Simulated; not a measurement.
Run report: Si₄H₁₀ (charge −1), single-point calculation

The run: single-point calculation of Si₄H₁₀, charge −1, multiplicity 2. Method and program: RPA (PBE)/def2-SVP, UKS.

The geometry was optimised with PBE0/def2-SVP.

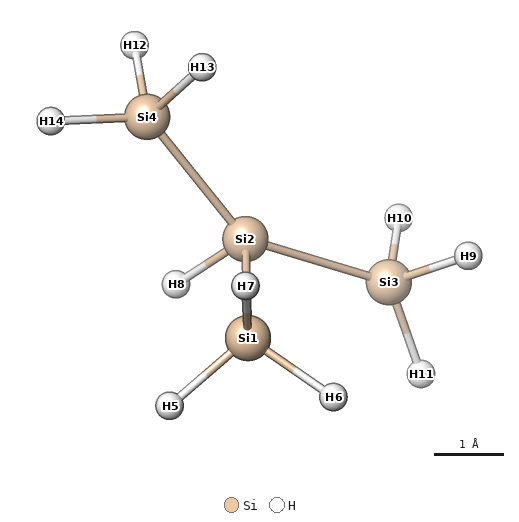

**Figure 1.** The structure as given in the input (ball-and-stick view, seen at a tilt; atoms are numbered from 1 in the order of the input). Bond lengths as drawn: H–Si 1.51 to 1.53 Å and Si–Si 2.35 to 2.48 Å.

### Key numbers

```csv
quantity,value
outcome,converged
total energy,−1161.962310 hartree
SCF energy,−1162.972111 hartree
correlation energy,−0.878436 hartree
basis functions,122
⟨S²⟩,0.754
SCF solution under orbital rotations,stable
hardware,"8 threads of Arm Neoverse V2, 24 GiB of memory available, shared host"
wall time,1.6 s (CPU time 11 s)
peak memory,0.29 GiB
```

### Input
```yaml
crystal:
  periodic: [false, false, false]
  atoms:
    - symbol: Si
      position_ang: [-1.326762, 0.374749, -1.362851]
    - symbol: Si
      position_ang: [0.003193, -0.093541, 0.520943]
    - symbol: Si
      position_ang: [0.884174, 2.147955, 1.099446]
    - symbol: Si
      position_ang: [0.454315, -2.473870, 0.072264]
    - symbol: H
      position_ang: [-2.800563, 0.079599, -1.225930]
    - symbol: H
      position_ang: [-1.274152, 1.820345, -1.795126]
    - symbol: H
      position_ang: [-0.894035, -0.416517, -2.571988]
    - symbol: H
      position_ang: [-1.017562, -0.248783, 1.630751]
    - symbol: H
      position_ang: [1.777283, 2.583660, -0.040662]
    - symbol: H
      position_ang: [1.845519, 1.963837, 2.254622]
    - symbol: H
      position_ang: [0.172492, 3.449120, 1.485291]
    - symbol: H
      position_ang: [1.293389, -2.992580, 1.220078]
    - symbol: H
      position_ang: [1.384449, -2.548724, -1.116939]
    - symbol: H
      position_ang: [-0.501740, -3.645239, -0.169889]
basis:
  gaussian:
    orbitals: def2-SVP
total_charge: -1
magnetization:
  spin_polarized: true
  initial_magnetization: 1
hamiltonian:
  xc: pbe
correlation:
  method: rpa
  frozen_orbitals: {H: 0, Si: 5}
```

Launch command:
```bash
dft run job.yaml --threads 8 --pin off --max-ram 17400MiB --events-out events.jsonl --progress --plain --runs-dir runs
```

### Output
```
Functional definition: PBE
  name "PBE"
  parameter kappa = 0.804
  parameter beta = 0.06672455060314922
  exchange = pbe_x(kappa = kappa, mu = beta*pi^2/3)
  correlation = pbe_c(beta = beta)
1185 factors; integrals over basis functions are off by at most 1.2e-3 eV
mean field evaluation 1: about -31644.2805 eV, gradient 1.4e1 eV
mean field evaluation 2: about -31644.2767 eV, gradient 1.4e1 eV
mean field evaluation 4: about -31645.8629 eV, gradient 5.1e0 eV
mean field evaluation 8: about -31646.0832 eV, gradient 9.1e-2 eV
mean field evaluation 16: about -31646.0832 eV, gradient 3.6e-5 eV
mean field -31646.08324753 eV, -1162.9721088610 hartree, gradient 2.0e-6 eV, S^2 0.754227; 0 other end points of the search recorded, 0 dependent functions left out
20 core orbitals not correlated: weight in the atoms' cores, before any rotation towards them, 1.000 or more for the frozen orbitals, at most 0.000 for the correlated occupied ones
reference -31594.70175352 eV, -1161.0838737840 hartree; 14, 13 occupied and 88, 89 virtual orbitals, 1185 factors
Total energy: -31618.60520902 eV, -1161.9623095712 hartree
```
